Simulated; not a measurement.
**Run report: CHN, single-point calculation**

- system: CHN
- method: B2PLYP/def2-SVP, RKS

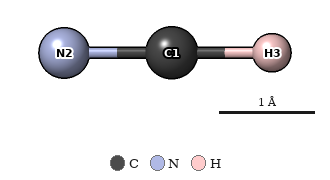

**Figure 1.** The structure as given in the input (ball-and-stick view, seen on its broad side; atoms are numbered from 1 in the order of the input). Bond lengths as drawn: C–H 1.06 Å and C–N 1.14 Å.

**Results in brief**

```json
{"quantity": "outcome", "value": "converged"}
{"quantity": "total energy", "value": "−93.263933 hartree"}
{"quantity": "SCF energy", "value": "−93.167572 hartree"}
{"quantity": "basis functions", "value": "66"}
{"quantity": "SCF solution under orbital rotations", "value": "stable"}
{"quantity": "hardware", "value": "1 thread of Intel Xeon @ 2.50GHz (Skylake/Cascade Lake), 189 GiB of memory available, shared host"}
{"quantity": "wall time", "value": "1.9 s"}
{"quantity": "peak memory", "value": "0.1 GiB"}
```

**The input**
```yaml
crystal:
  periodic: [false, false, false]
  atoms:
    - {symbol: C, position_ang: [0.534240, -2.151890, -0.123700]}
    - {symbol: N, position_ang: [0.253290, -1.061750, 0.040100]}
    - {symbol: H, position_ang: [0.796510, -3.164650, -0.277260]}
basis:
  gaussian:
    orbitals: def2-SVP
    ghost_atoms: [{symbol: C, position_ang: [-0.521780, 2.100300, 0.120340]}, {symbol: N, position_ang: [-0.790440, 3.207140, 0.108760]}, {symbol: H, position_ang: [-0.271830, 1.070850, 0.131750]}]
hamiltonian:
  xc: {name: B2PLYP}
correlation:
  frozen_orbitals: {C: 1, H: 0, "N": 1}
```

Command:
```bash
dft run run.yaml --threads 1 --pin off --max-ram 2610MiB --events-out events.jsonl --progress --plain --runs-dir runs
```

**Log**
```
Functional definition: B2PLYP
  name "B2PLYP"
  parameter a = 0.53
  parameter c = 0.27
  exchange = (1 - a)*b88_x + a*exact_x
  correlation = (1 - c)*lyp_c + c*(mp2_os + mp2_ss)
547 factors; integrals over basis functions are off by at most 1.3e-3 eV
mean field evaluation 1: about -2533.1590 eV, gradient 3.0e1 eV
mean field evaluation 2: about -2533.1589 eV, gradient 3.0e1 eV
mean field evaluation 4: about -2535.1670 eV, gradient 4.6e0 eV
mean field evaluation 8: about -2535.2187 eV, gradient 2.5e-2 eV
mean field -2535.21867271 eV, -93.1675677893 hartree, gradient 3.1e-6 eV, S^2 0.000000; 0 other end points of the search recorded, 0 dependent functions left out
2 core orbitals not correlated: weight in the atoms' cores, before any rotation towards them, 1.000 or more for the frozen orbitals, at most 0.000 for the correlated occupied ones
reference -2535.21877532 eV, -93.1675715599 hartree; 5, 5 occupied and 59, 59 virtual orbitals, 547 factors
second order -9.71157753 eV of doubles, -0.00000000 eV of singles
Total energy: -2537.84090125 eV, -93.2639329107 hartree
```
